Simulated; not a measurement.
# Cooling Bi7.4O65.4Te27.2 (162 atoms) from the melt by DFT dynamics, part 6 of 7

What local order forms when Bi7.4O65.4Te27.2 (162 atoms) is quenched by DFT dynamics?

Kohn-Sham DFT, PBE+D3(BJ), PAW (set soft_2, large core), plane waves.

The cell: 12 Bi, 106 O and 44 Te. Sampling is at Γ alone, for a cell whose shortest periodic width is 14 Å. The levels lack spin–orbit coupling.

So far, density (g/cm³): step 5 (local order late in the run) 6.03; step 8 (distances and neighbours late in the run) 6.03; step 10 (local order after relaxation) 5.95.

### 11. Single point of the relaxed cell

One more single point at the end of the walk gives the fuller output and checks the residual forces.

The input, input.yaml:

```yaml
crystal:
  lattice:
    - [13.82202, -0.02768, -0.20561]
    - [-0.02768, 13.93552, 0.04756]
    - [-0.20561, 0.04756, 14.21783]
  atoms:
    - { symbol: Bi, position: [0.41861, 0.08714, 0.68339] }
    - { symbol: Bi, position: [0.36042, 0.60162, 0.43975] }
    - { symbol: Bi, position: [0.07167, 0.98351, 0.13651] }
    - { symbol: Bi, position: [0.94651, 0.82821, 0.45211] }
    - { symbol: Bi, position: [0.02134, 0.34269, 0.84992] }
    - { symbol: Bi, position: [0.72358, 0.64792, 0.88882] }
    - { symbol: Bi, position: [0.83479, 0.14807, 0.85298] }
    - { symbol: Bi, position: [0.34947, 0.05582, 0.00899] }
    - { symbol: Bi, position: [0.16898, 0.0715, 0.53017] }
    - { symbol: Bi, position: [0.39871, 0.63982, 0.03566] }
    - { symbol: Bi, position: [0.62777, 0.53459, 0.41808] }
    - { symbol: Bi, position: [0.90459, 0.57556, 0.35705] }
    - { symbol: O, position: [0.22347, 0.92517, 0.08989] }
    - { symbol: O, position: [0.4481, 0.48118, 0.78776] }
    - { symbol: O, position: [0.10452, 0.09203, 0.67153] }
    - { symbol: O, position: [0.78242, 0.50453, 0.00942] }
    - { symbol: O, position: [0.92229, 0.36529, 0.99031] }
    - { symbol: O, position: [0.52158, 0.894, 0.83732] }
    - { symbol: O, position: [0.49777, 0.28689, 0.34854] }
    - { symbol: O, position: [0.09589, 0.78552, 0.4665] }
    - { symbol: O, position: [0.2298, 0.64036, 0.51467] }
    - { symbol: O, position: [0.93822, 0.29576, 0.4061] }
    - { symbol: O, position: [0.19835, 0.95531, 0.77788] }
    - { symbol: O, position: [0.11374, 0.8096, 0.22147] }
    - { symbol: O, position: [0.31565, 0.53847, 0.13528] }
    - { symbol: O, position: [0.12574, 0.12188, 0.07264] }
    - { symbol: O, position: [0.34481, 0.23399, 0.72544] }
    - { symbol: O, position: [0.33072, 0.66536, 0.73937] }
    - { symbol: O, position: [0.82291, 0.61903, 0.15166] }
    - { symbol: O, position: [0.25105, 0.89202, 0.3733] }
    - { symbol: O, position: [0.98112, 0.97593, 0.78753] }
    - { symbol: O, position: [0.50425, 0.28522, 0.9683] }
    [... 124 atom lines left out ...]
    - { symbol: Te, position: [0.53676, 0.47092, 0.89121] }
    - { symbol: Te, position: [0.40311, 0.32009, 0.04463] }
    - { symbol: Te, position: [0.86917, 0.95978, 0.64797] }
    - { symbol: Te, position: [0.7853, 0.3486, 0.9966] }
    - { symbol: Te, position: [0.7072, 0.97533, 0.44132] }
    - { symbol: Te, position: [0.88521, 0.30727, 0.24223] }
kpoints:
  mp_grid: { grid: [1, 1, 1] }
hamiltonian:
  xc: pbe
  pseudopotentials: { kind: paw, core: large }
  dispersion: d3bj
scf:
  occupations: { method: fermi_dirac, width: 0.05 }
output:
  forces: true
  stress: true
  populations: true
  dos:
    method: { smearing: { sigma: 0.15 } }
    de: 0.1
    projected: { site_lists: { Bi: [Bi], O: [O], Te: [Te] } }
  eigenvalues: true
  write_density: true
  write_potential: true
  volumetric_format: npy
```

Run with:

```
$ dft run input.yaml --threads 32 --pin off --max-ram 92160MiB --backend cuda --events-out ev --progress --plain --runs-dir out --max-vram 78GiB
```

Numbers of over 12 decimals in the logs are rounded to 6 here.

Output:

```text
[...]
GPU FFT provider: cuFFT
GPU libraries: cuBLAS 13.8.1, cuFFT 12.4.0, cuSOLVER 12.3.2
[...]
Crystal: 162 atoms, lattice volume = 2737.966 Å³
Basis set: ecut = 420 eV, 53527 PW (Γ), exchange–correlation on 192×192×192 points (8 copies of the dense FFT grid, shifted against one another)
Bands: 702, of which v1, the nominal top of the filled ones, is band 540 counted from 1 (539 counted from 0)
Symmetry: 1 space group operations
[...]
k-points: 1
[...]
GPU buffer pool allocated for 884736 grid points (all kernels)
[...]
SCF iter   1: F=—  HF=-426480.803106 eV  |F-HF|=—  |Δ(HF+E_count)|=         —  Δρ=8.46e-2  dr2=2.51e2  ethr=3.10e-3  ⟨swp⟩=6.0  Hψ=2800  notcnv=0
[...]
SCF iter  14: F=-426413.863583 eV  HF=-426413.863583 eV  |F-HF|=5.65e-8  |Δ(HF+E_count)|=   1.24e-7  Δρ=1.44e-6  dr2=6.72e-8  ethr=9.26e-12  ⟨swp⟩=16.0  Hψ=6549  notcnv=0
SCF 1 converged in 14 iterations: F = -426413.863583 eV  dr2 = 6.72e-8
[...]
SCF converged after 14 iterations
Free energy (F): -426413.863583 eV
[...]
Internal energy: -426413.863582 eV  (E = F + TS)
E sigma→0 (E₀):  -426413.863583 eV
Entropy (-TS):   -0.000001 eV (-0.000 meV/atom)
Fermi energy:    7.178774 eV
[...]
--- Forces (eV/Å), atoms counted from 1 ---
[... 162 lines of forces left out ...]
  max |Σ_I F_I| component: 3.74e-5 eV/Å
--- Stress (GPa, compression-positive) ---
       -0.029832       0.005893      -0.006869
        0.005894      -0.017481      -0.004261
       -0.006869      -0.004261      -0.004649
  P = ⅓ Tr σ = -0.0173 GPa (-0.173 kbar)
--- Band table (eV) ---
[... left out ...]
--- Löwdin populations: 162 sites ---
  site symbol       q [e]
[... 162 lines, one an atom, left out ...]
  spilling = 0.009649 (of n_electrons = 1080.000000)
```

Wall time 2.8 s (1 × NVIDIA GB200 with 32 threads of Arm Neoverse V2, shared host); peak memory 1.3 GiB.

That memory is the host's; the program planned up to 7.6 GiB on the GPU.

The run gave:

```yaml
free_energy: -426413.8636 eV
free_energy_per_atom: -2632.1843 eV/atom
scf_cycles: 14
pressure: -0.01732 GPa
r_m_s_force_component: 0.00788 eV/Å
longest_force: 0.03147 eV/Å
fermi_energy: 7.179 eV
spacing_of_highest_filled_and_lowest_empty_level: 1.557 eV
spilling_of_the_projection: 0.009649
```

Löwdin charges by element (they lack the spilled electrons, 0.064 e an atom on average):

```
element  coordination  atoms  mean charge (e)  spread   least    most
     Bi           all     12             1.45  0.0553    1.29    1.50
      O           all    106           -0.827  0.0564  -0.884  -0.447
     Te           all     44             1.83   0.106    1.16    1.90
```

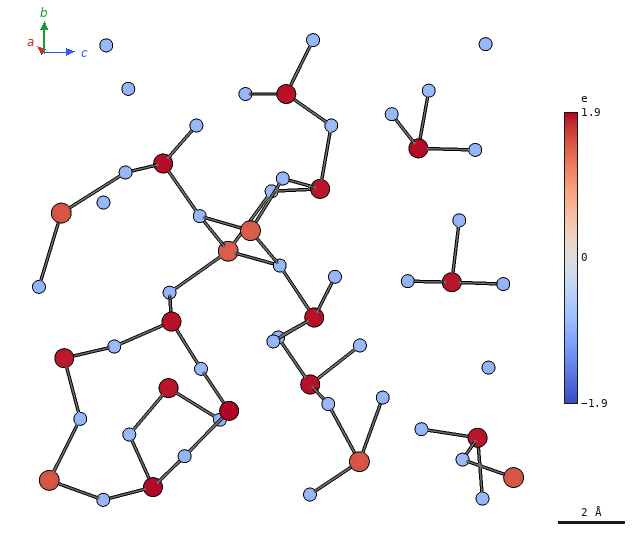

Atoms coloured by Löwdin charge. Drawn is a slice 4 Å thick, seen along the normal of the bc plane. Bonds to atoms that aren't drawn are left out.

States in the cell by windows of 1 eV, zero at the Fermi level; some projections on atomic orbitals stand beside the total:

```
from (eV)  to (eV)  total    O p  Te p  Bi p  O s  Te s
      -14      -13    6.0    1.8   0.2   0.0  0.6   3.2
      -13      -12   34.3    9.6   1.1   0.2  3.9  15.9
      -12      -11   37.2    9.5   1.4   0.2  5.2  14.3
      -11      -10   26.8    5.9   1.3   0.2  4.6   9.9
      -10       -9    7.7    1.4   0.5   0.1  1.4   2.5
       -9       -8    6.8    4.1   2.1   0.1  0.2   0.2
       -8       -7   68.9   42.4  20.5   2.0  1.9   1.2
       -7       -6   84.1   54.1  20.5   3.4  3.5   1.4
       -6       -5   80.5   55.8  15.1   3.3  3.1   1.7
       -5       -4  102.2   84.0   8.7   3.5  2.2   1.5
       -4       -3  163.4  148.6   5.8   1.7  1.2   2.5
       -3       -2  119.2   99.7   6.9   1.1  0.6   6.7
       -2       -1    8.9    6.9   0.7   0.1  0.1   0.7
       -1        0    2.0    0.5   1.0   0.2  0.0   0.0
        0        1    8.4    1.7   4.4   0.9  0.8   0.1
        1        2   62.1   13.6  31.0   7.9  5.5   1.0
        2        3   77.5   19.1  35.9  11.6  5.0   1.3
```

Between -25 and -14 eV lie 332 more states.

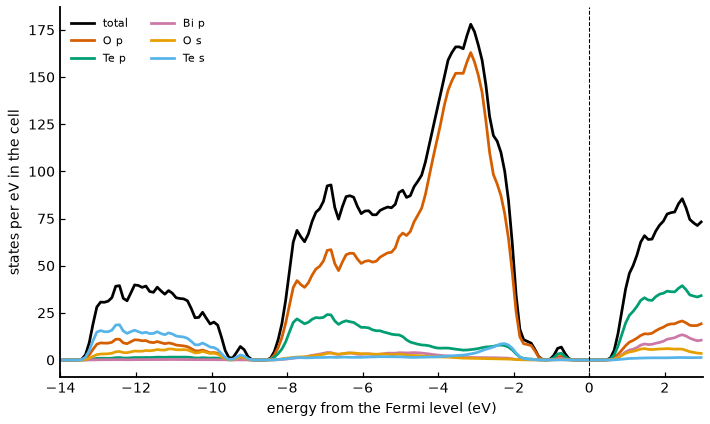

Total and projected density of states, with the broadening of the input.

Not all projections were asked for or kept, so they needn't add up to the total.

The levels nearest the highest filled one (over half full), pooled over k-points and spins:

```
level less the highest filled one (eV)  occupation
                                 -1.26           2
                                 -1.23           2
                                 -1.15           2
                                -0.949           2
                                -0.748           2
                                     0           2
                                  1.56           0
                                  1.68           0
                                  1.69           0
                                  1.79           0
                                  1.82           0
                                  1.84           0
```

Mean Löwdin charges: Bi +1.45, O -0.83, Te +1.83 e (they miss 0.96 % of the electrons, so they add up to more than the cell's charge). The largest share in the top eV of filled states is O p (68 % of the projected weight), and in the lowest eV of empty states Te p (53 % of the projected weight).

The surroundings of Bi1, one of the 12 Bi atoms, nearest first, numbered as they follow in the input and with coordinates relative to it.

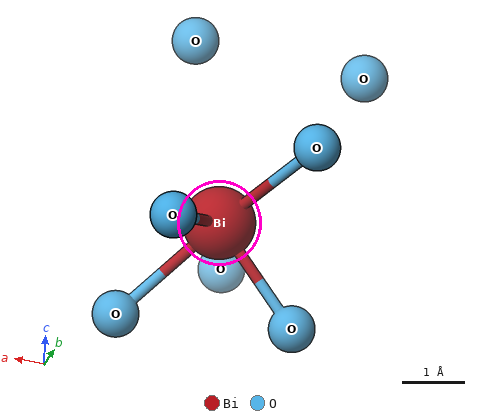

The atoms of the table, within 3.6 Å (arrows a, b, c point along x, y, z); some may hide others; the central atom is ringed.

```
atom      x      y      z  distance (Å)  bonds  Löwdin charge (e)
 Bi1   0.00   0.00   0.00          0.00      4               1.49
 O60  -1.39  -0.25  -1.55          2.10      2              -0.83
 O78   1.22   1.67  -0.86          2.24      2              -0.81
 O96   1.36  -1.12  -1.40          2.25      2              -0.84
 O27  -1.03   2.05   0.62          2.38      2              -0.84
 O91   0.59   0.00   3.21          3.27      2              -0.81
 O36  -0.92  -3.20   0.83          3.44      2              -0.81
O104  -2.16   0.51   2.81          3.58      2              -0.83
```

The column of bonds counts only the pairs O-O within 1.49 Å, O-Te within 2.27 Å, O-Bi within 2.73 Å; other neighbours, such as metal atoms beside each other in a compound, aren't counted, and periodic images can show an atom twice.

### 12. Functional HSE06+D3(BJ) (small core)

HSE06 mixes in a quarter of exact exchange at short range, which counters self-interaction, at a higher cost. Besides, the parameters of the dispersion term change with the functional and the potentials change from large to small cores.

This step: Kohn-Sham DFT, HSE06+D3(BJ), PAW (set soft_2), plane waves.

input.yaml, the sections that differ from step 11:

```yaml
hamiltonian:
  xc: hse06
  dispersion: d3bj
output:
  forces: true
  stress: true
  populations: true
  dos:
    method: { smearing: { sigma: 0.1 } }
    de: 0.1
    projected: { site_lists: { Bi: [Bi], O: [O], Te: [Te] } }
  eigenvalues: true
# crystal, kpoints, scf: as in step 11
```

Output:

```text
[...]
Warning: output.stress: scf.exx.energy_threshold = 1e-6 eV is looser than the 1.6e-7 eV advised for a stress under a hybrid functional (1e-8 eV for each atom of the cell: 162, of which 16 are counted). Every SCF of the exchange loop can meet its threshold on dr2 while the loop round them stops early: [...]
[...]
Crystal: 162 atoms, lattice volume = 2737.966 Å³
Basis set: ecut = 420 eV, 53527 PW (Γ), exchange–correlation on 192×192×192 points (8 copies of the dense FFT grid, shifted against one another)
Bands: 922, of which v1, the nominal top of the filled ones, is band 760 counted from 1 (759 counted from 0)
Symmetry: 1 space group operations
[...]
k-points: 1
[...]
SCF iter   1: F=—  HF=-515956.664567 eV  |F-HF|=—  |Δ(HF+E_count)|=         —  Δρ=4.07e-3  dr2=7.87e-1  ethr=1.77e-3  ⟨swp⟩=6.0  Hψ=3881  notcnv=0
[...]
SCF iter   2: F=—  HF=-515956.791196 eV  |F-HF|=—  |Δ(HF+E_count)|=   1.27e-1  Δρ=4.87e-3  dr2=1.20e0  ethr=5.17e-5  ⟨swp⟩=13.0  Hψ=2857  notcnv=0  defer=16
[...]
SCF iter   7: F=-515956.596817 eV  HF=-515956.596801 eV  |F-HF|=1.59e-5  |Δ(HF+E_count)|=   2.48e-4  Δρ=8.12e-5  dr2=1.36e-4  ethr=3.20e-8  ⟨swp⟩=6.0  Hψ=1964  notcnv=0
SCF 1 stopped early in 7 iterations: F = -515956.596817 eV  dr2 = 1.36e-4
[...]
Exchange kernel: α = 0.2500, screened, ω = 0.2079 Å⁻¹, Wigner–Seitz truncation, v(0) = 1016.9688 eV·Å³, q-mesh 1×1×1, nearest image of the exchange supercell L = 13.82 Å, pair-density grid 72×72×72, without the augmentation charges, whose exchange is taken in its separable form (sized by the pseudopotential files, [...]
Frozen-core exchange: fock
SCF iter   1: F=—  HF=-516151.887958 eV  |F-HF|=—  |Δ(HF+E_count)|=         —  Δρ=9.10e-3  dr2=2.60e0  ethr=8.96e-8  ⟨swp⟩=16.0  Hψ=6545  notcnv=0  reapply=1
[...]
SCF iter   2: F=—  HF=-516151.257284 eV  |F-HF|=—  |Δ(HF+E_count)|=   6.31e-1  Δρ=6.98e-3  dr2=9.74e-1  ethr=8.96e-8  ⟨swp⟩=6.0  Hψ=4115  notcnv=0
[...]
SCF iter   8: F=-516151.711041 eV  HF=-516151.711175 eV  |F-HF|=1.34e-4  |Δ(HF+E_count)|=   9.76e-4  Δρ=7.01e-5  dr2=2.93e-4  ethr=8.96e-8  ⟨swp⟩=4.0  Hψ=2051  notcnv=0
SCF 2 stopped early in 8 iterations: F = -516151.711041 eV  dr2 = 2.93e-4
  Residual-converged pass: ⟨swp⟩=5.0  Hψ=3131  notcnv=0  max |occ|·‖R‖ = 6.4e-6 eV (tolerance 6.7e-6 eV)  dr2=2.91e-4  dr2_onsite=5.52e-6  max |Δocc| = 4.5e-16
hybrid outer 1: dexx = +7.557e-1 eV, tail = 3.57e-3 eV
[...]
Frozen-core exchange: fock
SCF iter   1: F=—  HF=-516151.695453 eV  |F-HF|=—  |Δ(HF+E_count)|=         —  Δρ=1.18e-4  dr2=4.03e-4  ethr=1.17e-6  ⟨swp⟩=11.0  Hψ=3060  notcnv=0  reapply=1
[...]
SCF iter   9: F=-516151.695457 eV  HF=-516151.695457 eV  |F-HF|=8.96e-9  |Δ(HF+E_count)|=   6.72e-8  Δρ=8.82e-7  dr2=1.17e-8  ethr=7.04e-12 (applied; sched 1.00e-12)  ⟨swp⟩=9.0  Hψ=1734  notcnv=0
SCF 3 converged in 9 iterations: F = -516151.695457 eV  dr2 = 1.17e-8
[...]
hybrid outer 2: dexx = +5.648e-5 eV, tail = 5.38e-7 eV, Δε = 8.38e-3 eV (about 1.66e-4 eV left of the loop's levels), ΔF = 2.22e-2 eV/Å (tail 2.00e-3)
[...]
Frozen-core exchange: fock
SCF iter   1: F=—  HF=-516151.695456 eV  |F-HF|=—  |Δ(HF+E_count)|=         —  Δρ=1.82e-6  dr2=4.94e-8  ethr=1.77e-10  ⟨swp⟩=21.0  Hψ=3542  notcnv=3  reapply=2
[...]
SCF iter   2: F=-516151.695456 eV  HF=-516151.695456 eV  |F-HF|=2.85e-9  |Δ(HF+E_count)|=   7.57e-9  Δρ=4.44e-7  dr2=5.64e-9  ethr=1.31e-11 (applied; sched 2.50e-12)  ⟨swp⟩=3.0  Hψ=1727  notcnv=0
SCF 4 converged in 2 iterations: F = -516151.695456 eV  dr2 = 5.64e-9
[...]
hybrid SCF converged: 3 outer / 19 inner (+7 warm-up), last move |dexx| = 1.16e-8 eV, tail = 1.22e-8 eV
Stability not checked: this state was not tested for a lower state beside it, because the functional holds exact exchange (a hybrid, or Hartree-Fock), whose exchange loop this test does not read (fock_operator; see scf.lower_state_search)
Free energy (F): -516151.695456 eV
Frozen-core exchange: fock
[...]
Internal energy: -516151.695456 eV  (E = F + TS)
E sigma→0 (E₀):  -516151.695456 eV
Fermi energy:    8.540482 eV
[...]
Σ components = -516151.695456   (vs F -516151.695456, Δ=0.00e0)
--- Forces (eV/Å), atoms counted from 1 ---
[... 162 lines of forces left out ...]
  max |Σ_I F_I| component: 6.64e-5 eV/Å
--- Stress (GPa, compression-positive) ---
       -6.267643      -0.057859      -0.010242
       -0.057858      -6.189970      -0.081476
       -0.010242      -0.081476      -6.244111
  P = ⅓ Tr σ = -6.2339 GPa (-62.339 kbar)
--- Band table (eV) ---
[... left out ...]
--- Löwdin populations: 162 sites ---
  site symbol       q [e]
[... 162 lines, one an atom, left out ...]
  spilling = 0.007460 (of n_electrons = 1520.000000)
```

Elapsed: 57 s, on 1 × NVIDIA GB200 with 32 threads; peak memory 15 GiB.

That memory is the host's.

The program notes that the exchange threshold is loose for the stress.

Geometry and reference: those of the single point of the relaxed cell.

Keys that differ from the reference: hamiltonian.pseudopotentials.core removed, hamiltonian.pseudopotentials.kind removed and hamiltonian.xc = "hse06".

Forces differ from those of the single point of the relaxed cell by 539 meV/Å r.m.s.; the pressure by -6.2 GPa and the gap by +0.80 eV.

Numbers from this run:

* free energy: -516151.6955 eV
* free energy per atom: -3186.1216 eV/atom
* SCF cycles: 26
* pressure: -6.234 GPa
* r.m.s. force component: 0.5408 eV/Å
* longest force: 1.506 eV/Å
* Fermi energy: 8.54 eV
* gap (highest filled to lowest empty level): 2.358 eV
* spilling of the projection: 0.00746

Length of the force by element and coordination:

```
element  coordination  atoms  mean length of the force (eV/Å)  spread  least   most
     Bi           all     12                            0.574   0.104  0.316  0.751
     Bi             4      4                            0.630   0.072  0.563  0.751
     Bi             5      4                            0.613  0.0362  0.568  0.657
     Bi             6      3                            0.535  0.0704  0.447  0.619
     Bi             7      1                            0.316       0  0.316  0.316
      O           all    106                            0.770   0.132  0.304   1.04
      O             1     15                            0.888   0.065  0.774   1.04
      O             2     83                            0.762   0.121  0.360  0.945
      O             3      8                            0.641   0.165  0.304  0.814
     Te           all     44                             1.28   0.125  0.763   1.51
     Te             3     34                             1.30   0.133  0.763   1.51
     Te             4     10                             1.24  0.0806   1.09   1.34
```

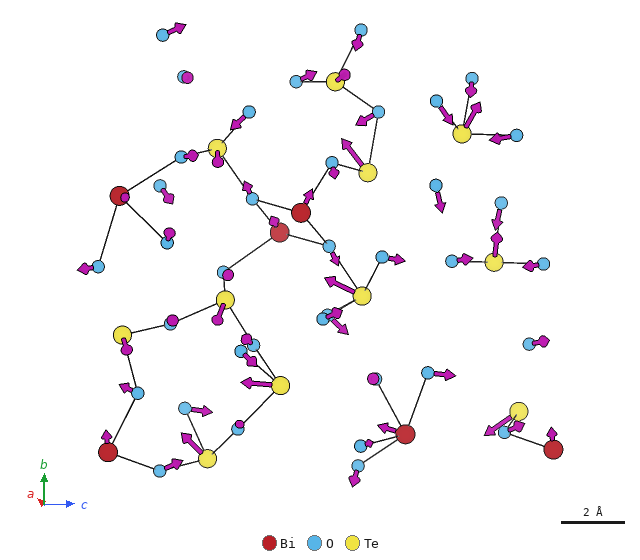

Forces as arrows; the longest in the cell is 1.51 eV/Å. Drawn is a slice 4 Å thick, seen along the normal of the bc plane. Bonds to atoms that aren't drawn are left out.

[end of part 6 of 7]

[Logs are printed without paths, hosts, clocks, repeated set-up lines and the standing remarks that a program may print on its own settings, such as how far it seeks lower states.]

[Hosts, paths, dates, database ids (printed as entryN), source tags and the programs' standing remarks are cut or masked in the printed files.]
